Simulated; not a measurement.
**CH8OSn: molecular dynamics (part 1 of 4)**

- system: CH8OSn
- method: RKS PBE/def2-SVP

It belongs to a series of runs on one base structure; here: dynamics from the highest image of the converged band. Figures and captions count atoms from 1; the log counts them from 0 in places.

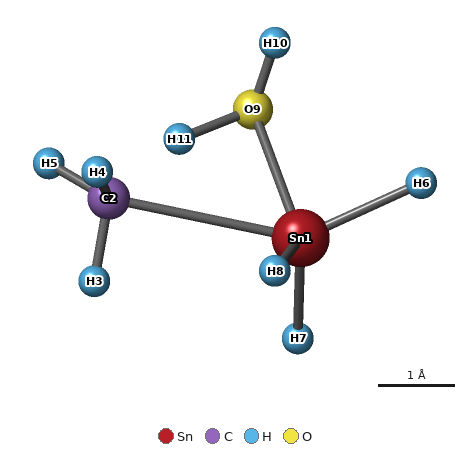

The structure as given in the input (ball-and-stick view, seen at a tilt; atoms are numbered from 1 in the order of the input). Sticks mark near contacts.

## The input
```yaml
crystal:
  periodic: [false, false, false]
  atoms:
    - { symbol: Sn, position_ang: [0.198563, 0.168871, -0.056846] }
    - { symbol: C, position_ang: [-0.102083, 0.149247, 2.508478] }
    - { symbol: H, position_ang: [-1.1941, 0.038808, 2.344487] }
    - { symbol: H, position_ang: [0.314843, -0.837859, 2.789453] }
    - { symbol: H, position_ang: [-0.003233, 0.826762, 3.387383] }
    - { symbol: H, position_ang: [1.389151, 0.231248, -1.333357] }
    - { symbol: H, position_ang: [-1.202194, 1.081744, -0.465022] }
    - { symbol: H, position_ang: [-0.095884, -1.531242, 0.171239] }
    - { symbol: O, position_ang: [1.414121, 1.712499, 1.04105] }
    - { symbol: H, position_ang: [2.373881, 1.515256, 1.052063] }
    - { symbol: H, position_ang: [0.821836, 1.060362, 1.85327] }
basis:
  gaussian: { orbitals: def2-SVP }
hamiltonian:
  xc: pbe
md:
  timestep: 0.5
  n_steps: 200
  ensemble: nve
  temperature: 100.0
  initial_velocities: maxwell_boltzmann
  seed: 11641
```

Run on 2 threads of Intel Xeon (Granite Rapids), 64 GiB of memory available, shared host.

Launched with:
```bash
dft run input.yaml --threads 2 --pin off --max-ram 3072MiB --backend cpu --events-out ev --progress --plain --runs-dir out
```

## The program's output
```
Engine: dft, x86_64-unknown-linux-gnu
Functional definition: PBE
  parameter kappa = 0.804
  parameter beta = 0.06672455060314922
  exchange = pbe_x(kappa = kappa, mu = beta*pi^2/3)
  correlation = pbe_c(beta = beta)
1056 factors; their error is unknown
mean field evaluation 1: about -9026.1534 eV, gradient 6.9e1 eV
mean field evaluation 2: about -8954.4427 eV, gradient 1.7e2 eV
mean field evaluation 4: about -9035.8342 eV, gradient 2.2e1 eV
mean field evaluation 8: about -9036.8806 eV, gradient 3.2e-1 eV
mean field evaluation 16: about -9036.8583 eV, gradient 9.6e-5 eV
mean field -9036.85829859 eV, -332.0984170706 hartree, gradient 2.4e-5 eV, S^2 0.000000; 0 other end points of the search recorded, 0 dependent functions left out
the calculation of the forces begins
reference -9036.85833976 eV, -332.0984185836 hartree; 22, 22 occupied and 72, 72 virtual orbitals, 1056 factors
md step     0: t =     0.00 fs  T =   100.0 K  F+E_penalty+E_count = -9036.85829859 eV  E_kin = 0.116334 eV  conserved = -9036.74196459 eV  (26 SCF iters)
these checks for a lower state are left out or cut short: starts, cluster_reference, orbital_swaps, neighbouring_geometries, increment
1056 factors; their error is unknown
mean field -9036.85590997 eV, -332.0983292904 hartree, gradient 1.5e-5 eV, S^2 0.000000; 0 other end points of the search recorded, 0 dependent functions left out
the calculation of the forces begins
reference -9036.85595113 eV, -332.0983308031 hartree; 22, 22 occupied and 72, 72 virtual orbitals, 1056 factors
md step     1: t =     0.50 fs  T =    98.0 K  F+E_penalty+E_count = -9036.85590997 eV  E_kin = 0.113988 eV  conserved = -9036.74192201 eV  (31 SCF iters)
[... from here on the SCF iterations and repeated set-up lines of each step are left out, up to the last step ...]
md step     2: t =     1.00 fs  T =    92.5 K  F+E_penalty+E_count = -9036.84940578 eV  E_kin = 0.107587 eV  conserved = -9036.74181872 eV  (31 SCF iters)
md step     3: t =     1.50 fs  T =    84.8 K  F+E_penalty+E_count = -9036.84039452 eV  E_kin = 0.098702 eV  conserved = -9036.74169269 eV  (31 SCF iters)
md step     4: t =     2.00 fs  T =    76.7 K  F+E_penalty+E_count = -9036.83085548 eV  E_kin = 0.089272 eV  conserved = -9036.74158316 eV  (31 SCF iters)
md step     5: t =     2.50 fs  T =    69.6 K  F+E_penalty+E_count = -9036.82251765 eV  E_kin = 0.080998 eV  conserved = -9036.74151940 eV  (31 SCF iters)
md step     6: t =     3.00 fs  T =    64.4 K  F+E_penalty+E_count = -9036.81639131 eV  E_kin = 0.074877 eV  conserved = -9036.74151434 eV  (31 SCF iters)
md step     7: t =     3.50 fs  T =    61.0 K  F+E_penalty+E_count = -9036.81256007 eV  E_kin = 0.070997 eV  conserved = -9036.74156258 eV  (31 SCF iters)
md step     8: t =     4.00 fs  T =    59.0 K  F+E_penalty+E_count = -9036.81026888 eV  E_kin = 0.068627 eV  conserved = -9036.74164183 eV  (31 SCF iters)
md step     9: t =     4.50 fs  T =    57.2 K  F+E_penalty+E_count = -9036.80828086 eV  E_kin = 0.066562 eV  conserved = -9036.74171895 eV  (31 SCF iters)
md step    10: t =     5.00 fs  T =    54.7 K  F+E_penalty+E_count = -9036.80540294 eV  E_kin = 0.063642 eV  conserved = -9036.74176054 eV  (31 SCF iters)
md step    11: t =     5.50 fs  T =    50.9 K  F+E_penalty+E_count = -9036.80100645 eV  E_kin = 0.059260 eV  conserved = -9036.74174667 eV  (31 SCF iters)
md step    12: t =     6.00 fs  T =    46.1 K  F+E_penalty+E_count = -9036.79532818 eV  E_kin = 0.053646 eV  conserved = -9036.74168200 eV  (31 SCF iters)
md step    13: t =     6.50 fs  T =    41.1 K  F+E_penalty+E_count = -9036.78939076 eV  E_kin = 0.047795 eV  conserved = -9036.74159530 eV  (31 SCF iters)
md step    14: t =     7.00 fs  T =    37.0 K  F+E_penalty+E_count = -9036.78455520 eV  E_kin = 0.043030 eV  conserved = -9036.74152504 eV  (31 SCF iters)
md step    15: t =     7.50 fs  T =    34.8 K  F+E_penalty+E_count = -9036.78192671 eV  E_kin = 0.040428 eV  conserved = -9036.74149917 eV  (31 SCF iters)
md step    16: t =     8.00 fs  T =    34.7 K  F+E_penalty+E_count = -9036.78192165 eV  E_kin = 0.040399 eV  conserved = -9036.74152237 eV  (28 SCF iters)
md step    17: t =     8.50 fs  T =    36.6 K  F+E_penalty+E_count = -9036.78418826 eV  E_kin = 0.042610 eV  conserved = -9036.74157866 eV  (31 SCF iters)
md step    18: t =     9.00 fs  T =    39.7 K  F+E_penalty+E_count = -9036.78784804 eV  E_kin = 0.046205 eV  conserved = -9036.74164346 eV  (31 SCF iters)
md step    19: t =     9.50 fs  T =    43.1 K  F+E_penalty+E_count = -9036.79187574 eV  E_kin = 0.050180 eV  conserved = -9036.74169571 eV  (31 SCF iters)
md step    20: t =    10.00 fs  T =    46.2 K  F+E_penalty+E_count = -9036.79543378 eV  E_kin = 0.053710 eV  conserved = -9036.74172372 eV  (30 SCF iters)
md step    21: t =    10.50 fs  T =    48.4 K  F+E_penalty+E_count = -9036.79806314 eV  E_kin = 0.056337 eV  conserved = -9036.74172566 eV  (31 SCF iters)
md step    22: t =    11.00 fs  T =    49.9 K  F+E_penalty+E_count = -9036.79971434 eV  E_kin = 0.058007 eV  conserved = -9036.74170778 eV  (30 SCF iters)
md step    23: t =    11.50 fs  T =    50.7 K  F+E_penalty+E_count = -9036.80064821 eV  E_kin = 0.058967 eV  conserved = -9036.74168111 eV  (31 SCF iters)
md step    24: t =    12.00 fs  T =    51.2 K  F+E_penalty+E_count = -9036.80126482 eV  E_kin = 0.059608 eV  conserved = -9036.74165650 eV  (31 SCF iters)
md step    25: t =    12.50 fs  T =    51.8 K  F+E_penalty+E_count = -9036.80193843 eV  E_kin = 0.060299 eV  conserved = -9036.74163962 eV  (31 SCF iters)
md step    26: t =    13.00 fs  T =    52.7 K  F+E_penalty+E_count = -9036.80293492 eV  E_kin = 0.061307 eV  conserved = -9036.74162781 eV  (31 SCF iters)
md step    27: t =    13.50 fs  T =    54.0 K  F+E_penalty+E_count = -9036.80445651 eV  E_kin = 0.062845 eV  conserved = -9036.74161133 eV  (31 SCF iters)
md step    28: t =    14.00 fs  T =    56.1 K  F+E_penalty+E_count = -9036.80679187 eV  E_kin = 0.065212 eV  conserved = -9036.74157946 eV  (31 SCF iters)
md step    29: t =    14.50 fs  T =    59.3 K  F+E_penalty+E_count = -9036.81047132 eV  E_kin = 0.068940 eV  conserved = -9036.74153089 eV  (31 SCF iters)
md step    30: t =    15.00 fs  T =    64.3 K  F+E_penalty+E_count = -9036.81627812 eV  E_kin = 0.074799 eV  conserved = -9036.74147923 eV  (31 SCF iters)
md step    31: t =    15.50 fs  T =    71.8 K  F+E_penalty+E_count = -9036.82502422 eV  E_kin = 0.083573 eV  conserved = -9036.74145141 eV  (31 SCF iters)
md step    32: t =    16.00 fs  T =    82.2 K  F+E_penalty+E_count = -9036.83714830 eV  E_kin = 0.095678 eV  conserved = -9036.74147050 eV  (30 SCF iters)
md step    33: t =    16.50 fs  T =    95.3 K  F+E_penalty+E_count = -9036.85238206 eV  E_kin = 0.110845 eV  conserved = -9036.74153704 eV  (30 SCF iters)
md step    34: t =    17.00 fs  T =   110.1 K  F+E_penalty+E_count = -9036.86975381 eV  E_kin = 0.128128 eV  conserved = -9036.74162600 eV  (30 SCF iters)
md step    35: t =    17.50 fs  T =   125.7 K  F+E_penalty+E_count = -9036.88798699 eV  E_kin = 0.146286 eV  conserved = -9036.74170076 eV  (28 SCF iters)
md step    36: t =    18.00 fs  T =   141.3 K  F+E_penalty+E_count = -9036.90606499 eV  E_kin = 0.164326 eV  conserved = -9036.74173884 eV  (30 SCF iters)
md step    37: t =    18.50 fs  T =   156.3 K  F+E_penalty+E_count = -9036.92358683 eV  E_kin = 0.181839 eV  conserved = -9036.74174769 eV  (30 SCF iters)
md step    38: t =    19.00 fs  T =   171.0 K  F+E_penalty+E_count = -9036.94067851 eV  E_kin = 0.198919 eV  conserved = -9036.74175903 eV  (30 SCF iters)
md step    39: t =    19.50 fs  T =   185.4 K  F+E_penalty+E_count = -9036.95753221 eV  E_kin = 0.215726 eV  conserved = -9036.74180666 eV  (28 SCF iters)
md step    40: t =    20.00 fs  T =   199.4 K  F+E_penalty+E_count = -9036.97390804 eV  E_kin = 0.232010 eV  conserved = -9036.74189818 eV  (27 SCF iters)
md step    41: t =    20.50 fs  T =   212.3 K  F+E_penalty+E_count = -9036.98901008 eV  E_kin = 0.247011 eV  conserved = -9036.74199891 eV  (27 SCF iters)
md step    42: t =    21.00 fs  T =   223.4 K  F+E_penalty+E_count = -9037.00197256 eV  E_kin = 0.259932 eV  conserved = -9036.74204104 eV  (27 SCF iters)
md step    43: t =    21.50 fs  T =   232.8 K  F+E_penalty+E_count = -9037.01280851 eV  E_kin = 0.270845 eV  conserved = -9036.74196347 eV  (27 SCF iters)
md step    44: t =    22.00 fs  T =   241.9 K  F+E_penalty+E_count = -9037.02323274 eV  E_kin = 0.281467 eV  conserved = -9036.74176526 eV  (27 SCF iters)
md step    45: t =    22.50 fs  T =   253.6 K  F+E_penalty+E_count = -9037.03659678 eV  E_kin = 0.295065 eV  conserved = -9036.74153180 eV  (27 SCF iters)
md step    46: t =    23.00 fs  T =   270.9 K  F+E_penalty+E_count = -9037.05659376 eV  E_kin = 0.315198 eV  conserved = -9036.74139544 eV  (27 SCF iters)
md step    47: t =    23.50 fs  T =   295.6 K  F+E_penalty+E_count = -9037.08532618 eV  E_kin = 0.343881 eV  conserved = -9036.74144552 eV  (27 SCF iters)
md step    48: t =    24.00 fs  T =   326.9 K  F+E_penalty+E_count = -9037.12201657 eV  E_kin = 0.380352 eV  conserved = -9036.74166459 eV  (27 SCF iters)
md step    49: t =    24.50 fs  T =   362.2 K  F+E_penalty+E_count = -9037.16326278 eV  E_kin = 0.421313 eV  conserved = -9036.74194967 eV  (27 SCF iters)
md step    50: t =    25.00 fs  T =   397.4 K  F+E_penalty+E_count = -9037.20455124 eV  E_kin = 0.462361 eV  conserved = -9036.74219015 eV  (27 SCF iters)
md step    51: t =    25.50 fs  T =   429.5 K  F+E_penalty+E_count = -9037.24193979 eV  E_kin = 0.499616 eV  conserved = -9036.74232407 eV  (27 SCF iters)
md step    52: t =    26.00 fs  T =   456.2 K  F+E_penalty+E_count = -9037.27307592 eV  E_kin = 0.530735 eV  conserved = -9036.74234118 eV  (27 SCF iters)
md step    53: t =    26.50 fs  T =   477.2 K  F+E_penalty+E_count = -9037.29744966 eV  E_kin = 0.555191 eV  conserved = -9036.74225821 eV  (27 SCF iters)
md step    54: t =    27.00 fs  T =   493.5 K  F+E_penalty+E_count = -9037.31619782 eV  E_kin = 0.574098 eV  conserved = -9036.74210025 eV  (27 SCF iters)
md step    55: t =    27.50 fs  T =   507.0 K  F+E_penalty+E_count = -9037.33173246 eV  E_kin = 0.589838 eV  conserved = -9036.74189487 eV  (27 SCF iters)
md step    56: t =    28.00 fs  T =   520.6 K  F+E_penalty+E_count = -9037.34729209 eV  E_kin = 0.605619 eV  conserved = -9036.74167308 eV  (28 SCF iters)
md step    57: t =    28.50 fs  T =   537.2 K  F+E_penalty+E_count = -9037.36641757 eV  E_kin = 0.624947 eV  conserved = -9036.74147068 eV  (27 SCF iters)
md step    58: t =    29.00 fs  T =   559.6 K  F+E_penalty+E_count = -9037.39234422 eV  E_kin = 0.651015 eV  conserved = -9036.74132878 eV  (27 SCF iters)
md step    59: t =    29.50 fs  T =   589.7 K  F+E_penalty+E_count = -9037.42732130 eV  E_kin = 0.686030 eV  conserved = -9036.74129089 eV  (27 SCF iters)
md step    60: t =    30.00 fs  T =   628.0 K  F+E_penalty+E_count = -9037.47192265 eV  E_kin = 0.730529 eV  conserved = -9036.74139338 eV  (27 SCF iters)
md step    61: t =    30.50 fs  T =   672.9 K  F+E_penalty+E_count = -9037.52450612 eV  E_kin = 0.782858 eV  conserved = -9036.74164833 eV  (27 SCF iters)
md step    62: t =    31.00 fs  T =   721.2 K  F+E_penalty+E_count = -9037.58108102 eV  E_kin = 0.839057 eV  conserved = -9036.74202438 eV  (27 SCF iters)
md step    63: t =    31.50 fs  T =   768.0 K  F+E_penalty+E_count = -9037.63586893 eV  E_kin = 0.893435 eV  conserved = -9036.74243367 eV  (27 SCF iters)
md step    64: t =    32.00 fs  T =   808.0 K  F+E_penalty+E_count = -9037.68272200 eV  E_kin = 0.939983 eV  conserved = -9036.74273917 eV  (27 SCF iters)
md step    65: t =    32.50 fs  T =   837.6 K  F+E_penalty+E_count = -9037.71724476 eV  E_kin = 0.974450 eV  conserved = -9036.74279460 eV  (27 SCF iters)
md step    66: t =    33.00 fs  T =   856.6 K  F+E_penalty+E_count = -9037.73897668 eV  E_kin = 0.996459 eV  conserved = -9036.74251763 eV  (27 SCF iters)
md step    67: t =    33.50 fs  T =   868.6 K  F+E_penalty+E_count = -9037.75250826 eV  E_kin = 1.010535 eV  conserved = -9036.74197355 eV  (27 SCF iters)
md step    68: t =    34.00 fs  T =   881.0 K  F+E_penalty+E_count = -9037.76635004 eV  E_kin = 1.024953 eV  conserved = -9036.74139723 eV  (27 SCF iters)
md step    69: t =    34.50 fs  T =   901.1 K  F+E_penalty+E_count = -9037.78933775 eV  E_kin = 1.048250 eV  conserved = -9036.74108786 eV  (27 SCF iters)
md step    70: t =    35.00 fs  T =   932.6 K  F+E_penalty+E_count = -9037.82618691 eV  E_kin = 1.084973 eV  conserved = -9036.74121402 eV  (27 SCF iters)
md step    71: t =    35.50 fs  T =   974.2 K  F+E_penalty+E_count = -9037.87501476 eV  E_kin = 1.133324 eV  conserved = -9036.74169076 eV  (27 SCF iters)
md step    72: t =    36.00 fs  T =  1019.8 K  F+E_penalty+E_count = -9037.92857352 eV  E_kin = 1.186323 eV  conserved = -9036.74225063 eV  (27 SCF iters)
md step    73: t =    36.50 fs  T =  1062.1 K  F+E_penalty+E_count = -9037.97819128 eV  E_kin = 1.235555 eV  conserved = -9036.74263625 eV  (27 SCF iters)
md step    74: t =    37.00 fs  T =  1095.9 K  F+E_penalty+E_count = -9038.01767314 eV  E_kin = 1.274937 eV  conserved = -9036.74273588 eV  (27 SCF iters)
md step    75: t =    37.50 fs  T =  1119.7 K  F+E_penalty+E_count = -9038.04512871 eV  E_kin = 1.302543 eV  conserved = -9036.74258621 eV  (27 SCF iters)
md step    76: t =    38.00 fs  T =  1134.9 K  F+E_penalty+E_count = -9038.06256872 eV  E_kin = 1.320272 eV  conserved = -9036.74229627 eV  (27 SCF iters)
md step    77: t =    38.50 fs  T =  1145.3 K  F+E_penalty+E_count = -9038.07430930 eV  E_kin = 1.332332 eV  conserved = -9036.74197743 eV  (27 SCF iters)
md step    78: t =    39.00 fs  T =  1154.9 K  F+E_penalty+E_count = -9038.08524960 eV  E_kin = 1.343540 eV  conserved = -9036.74170919 eV  (27 SCF iters)
md step    79: t =    39.50 fs  T =  1167.4 K  F+E_penalty+E_count = -9038.09957781 eV  E_kin = 1.358041 eV  conserved = -9036.74153722 eV  (27 SCF iters)
md step    80: t =    40.00 fs  T =  1185.0 K  F+E_penalty+E_count = -9038.11999479 eV  E_kin = 1.378513 eV  conserved = -9036.74148201 eV  (27 SCF iters)
md step    81: t =    40.50 fs  T =  1208.4 K  F+E_penalty+E_count = -9038.14735077 eV  E_kin = 1.405803 eV  conserved = -9036.74154747 eV  (27 SCF iters)
md step    82: t =    41.00 fs  T =  1236.8 K  F+E_penalty+E_count = -9038.18057829 eV  E_kin = 1.438854 eV  conserved = -9036.74172406 eV  (28 SCF iters)
md step    83: t =    41.50 fs  T =  1267.8 K  F+E_penalty+E_count = -9038.21686172 eV  E_kin = 1.474872 eV  conserved = -9036.74198994 eV  (28 SCF iters)
md step    84: t =    42.00 fs  T =  1297.7 K  F+E_penalty+E_count = -9038.25202316 eV  E_kin = 1.509714 eV  conserved = -9036.74230866 eV  (27 SCF iters)
md step    85: t =    42.50 fs  T =  1322.5 K  F+E_penalty+E_count = -9038.28114983 eV  E_kin = 1.538526 eV  conserved = -9036.74262354 eV  (27 SCF iters)
md step    86: t =    43.00 fs  T =  1338.1 K  F+E_penalty+E_count = -9038.29954677 eV  E_kin = 1.556699 eV  conserved = -9036.74284799 eV  (27 SCF iters)
md step    87: t =    43.50 fs  T =  1342.0 K  F+E_penalty+E_count = -9038.30411225 eV  E_kin = 1.561239 eV  conserved = -9036.74287335 eV  (27 SCF iters)
md step    88: t =    44.00 fs  T =  1334.4 K  F+E_penalty+E_count = -9038.29496204 eV  E_kin = 1.552344 eV  conserved = -9036.74261848 eV  (27 SCF iters)
md step    89: t =    44.50 fs  T =  1319.0 K  F+E_penalty+E_count = -9038.27651632 eV  E_kin = 1.534398 eV  conserved = -9036.74211798 eV  (27 SCF iters)
md step    90: t =    45.00 fs  T =  1302.5 K  F+E_penalty+E_count = -9038.25679735 eV  E_kin = 1.515226 eV  conserved = -9036.74157101 eV  (27 SCF iters)
md step    91: t =    45.50 fs  T =  1292.0 K  F+E_penalty+E_count = -9038.24433523 eV  E_kin = 1.503078 eV  conserved = -9036.74125756 eV  (27 SCF iters)
md step    92: t =    46.00 fs  T =  1291.7 K  F+E_penalty+E_count = -9038.24399481 eV  E_kin = 1.502652 eV  conserved = -9036.74134331 eV  (27 SCF iters)
md step    93: t =    46.50 fs  T =  1300.4 K  F+E_penalty+E_count = -9038.25453224 eV  E_kin = 1.512781 eV  conserved = -9036.74175126 eV  (27 SCF iters)
md step    94: t =    47.00 fs  T =  1313.0 K  F+E_penalty+E_count = -9038.26969458 eV  E_kin = 1.527460 eV  conserved = -9036.74223505 eV  (27 SCF iters)
md step    95: t =    47.50 fs  T =  1323.2 K  F+E_penalty+E_count = -9038.28184585 eV  E_kin = 1.539278 eV  conserved = -9036.74256826 eV  (27 SCF iters)
md step    96: t =    48.00 fs  T =  1326.2 K  F+E_penalty+E_count = -9038.28543496 eV  E_kin = 1.542773 eV  conserved = -9036.74266171 eV  (28 SCF iters)
md step    97: t =    48.50 fs  T =  1320.3 K  F+E_penalty+E_count = -9038.27851770 eV  E_kin = 1.535968 eV  conserved = -9036.74255006 eV  (27 SCF iters)
md step    98: t =    49.00 fs  T =  1306.7 K  F+E_penalty+E_count = -9038.26240553 eV  E_kin = 1.520090 eV  conserved = -9036.74231556 eV  (27 SCF iters)
md step    99: t =    49.50 fs  T =  1288.1 K  F+E_penalty+E_count = -9038.24049439 eV  E_kin = 1.498465 eV  conserved = -9036.74202979 eV  (27 SCF iters)
md step   100: t =    50.00 fs  T =  1268.3 K  F+E_penalty+E_count = -9038.21715040 eV  E_kin = 1.475411 eV  conserved = -9036.74173933 eV  (27 SCF iters)
md step   101: t =    50.50 fs  T =  1251.1 K  F+E_penalty+E_count = -9038.19691527 eV  E_kin = 1.455435 eV  conserved = -9036.74148034 eV  (28 SCF iters)
md step   102: t =    51.00 fs  T =  1240.0 K  F+E_penalty+E_count = -9038.18385461 eV  E_kin = 1.442557 eV  conserved = -9036.74129781 eV  (27 SCF iters)
md step   103: t =    51.50 fs  T =  1237.4 K  F+E_penalty+E_count = -9038.18079522 eV  E_kin = 1.439547 eV  conserved = -9036.74124850 eV  (27 SCF iters)
md step   104: t =    52.00 fs  T =  1243.9 K  F+E_penalty+E_count = -9038.18843147 eV  E_kin = 1.447051 eV  conserved = -9036.74138029 eV  (27 SCF iters)
md step   105: t =    52.50 fs  T =  1257.5 K  F+E_penalty+E_count = -9038.20462317 eV  E_kin = 1.462926 eV  conserved = -9036.74169714 eV  (27 SCF iters)
md step   106: t =    53.00 fs  T =  1274.1 K  F+E_penalty+E_count = -9038.22439617 eV  E_kin = 1.482261 eV  conserved = -9036.74213552 eV  (27 SCF iters)
md step   107: t =    53.50 fs  T =  1288.0 K  F+E_penalty+E_count = -9038.24099075 eV  E_kin = 1.498423 eV  conserved = -9036.74256818 eV  (27 SCF iters)
```

The PBE/def2-SVP dynamics run behind this (11 atoms in its input) took 2.5 min of wall time on 2 threads of Intel Xeon 6975P-C (Granite Rapids). The machine was shared, and the program was a development build.
